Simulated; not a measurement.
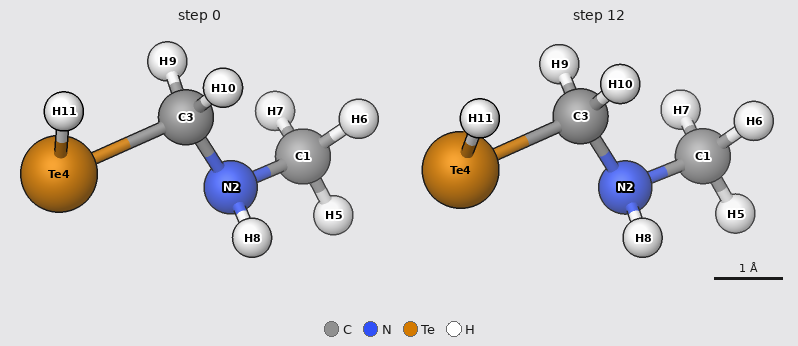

The structure of C2H7NTe before (left) and after (right) a relaxation, at one scale.

A ball-and-stick model, seen from a free direction.

The start comes from PBE-D4/def2-SVP.

Level of theory: RKS PBE0-D4/def2-TZVP.

The input:
```yaml
crystal:
  periodic: [false, false, false]
  atoms:
    - {symbol: C, position_ang: [-0.572552, 1.551873, 0.227039]}
    - {symbol: N, position_ang: [-0.440613, 0.140649, 0.550520]}
    - {symbol: C, position_ang: [0.510530, -0.578797, -0.247520]}
    - {symbol: Te, position_ang: [0.919834, -2.507896, 0.752925]}
    - {symbol: H, position_ang: [-1.329678, 2.015851, 0.890851]}
    - {symbol: H, position_ang: [-0.865962, 1.769631, -0.833191]}
    - {symbol: H, position_ang: [0.391501, 2.072179, 0.412748]}
    - {symbol: H, position_ang: [-1.349673, -0.335837, 0.546401]}
    - {symbol: H, position_ang: [1.465097, -0.016752, -0.285326]}
    - {symbol: H, position_ang: [0.212427, -0.828280, -1.295909]}
    - {symbol: H, position_ang: [1.124290, -3.339722, -0.697839]}
basis:
  gaussian: {orbitals: def2-TZVP}
hamiltonian: {xc: pbe0, dispersion: d4}
relax: {f_tol: 0.005, max_steps: 150}
```

Describe what moved and what it gained.

H11 moves most after the best rigid fit: 0.28 Å. By element the largest moves are H 0.28 Å, C 0.11 Å, N 0.09 Å, Te 0.08 Å. Among the contacts that change: C3–Te4 2.211 → 2.159 Å, Te4–H11 1.685 → 1.658 Å, C1–H6 1.121 → 1.102 Å, C1–H5 1.109 → 1.091 Å. Bond angles that change, for instance: C1–N2–C3 115.0° → 112.9°. The energy falls by 6.05 kJ/mol in 10 accepted moves (12 points after the start). Largest force component: 0.61 eV/Å at the start, 0.0049 eV/Å at the end. The line search rejected the trial steps at points 4, 11 of the run, counted from 0.

Run time: the PBE0-D4/def2-TZVP relaxation behind this (11 atoms in its input) needed 39 s on 4 threads (processor not recorded). The program was a development build.
